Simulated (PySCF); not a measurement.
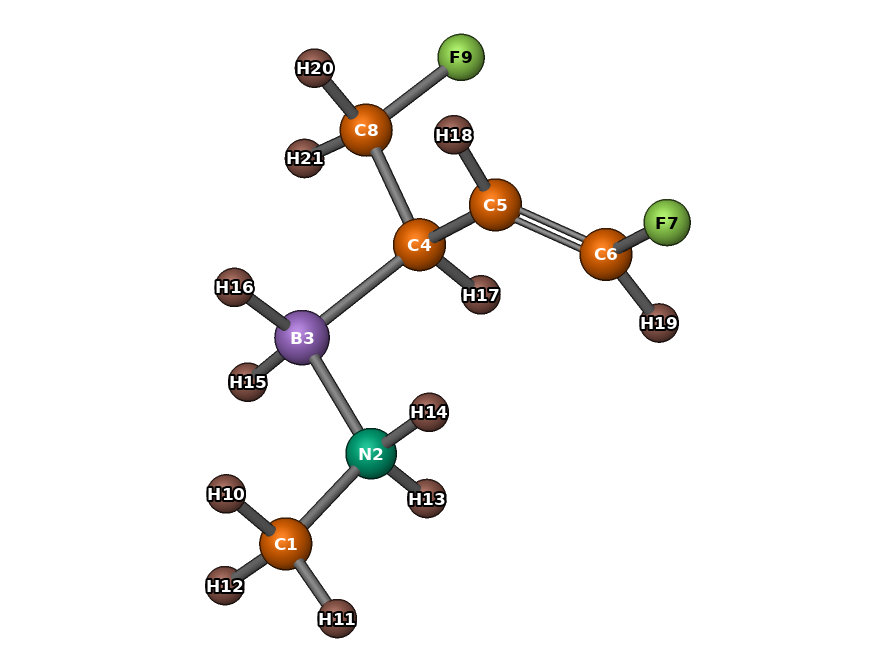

The questions are on isotropic NMR shieldings of the C atoms. Computed geometry: GFN2-xTB optimisation. No frequency run is at hand to confirm it as a minimum. Level of theory: GIAO PBE0/pcSseg-1 NMR shielding, non-relativistic, gas phase (PySCF 2.14.0).

Give the isotropic NMR shieldings of the C atoms atom by atom.

```json
{"atom": "C1", "σ (ppm)": "153.7"}
{"atom": "C4", "σ (ppm)": "149.0"}
{"atom": "C5", "σ (ppm)": "55.6"}
{"atom": "C6", "σ (ppm)": "33.9"}
{"atom": "C8", "σ (ppm)": "95.9"}
```

The geometry is semi-empirical. Around B such bond lengths and angles can be off by a tenth of an ångström or more and by several degrees, and values that hang on the shape move with them.

Timing: the PBE0/pcSseg-1 NMR shielding run behind this (21 atoms in its input) needed 54 s of wall time on one thread of Arm Neoverse V1, with a peak memory of 1 GiB. The host was shared with other jobs.
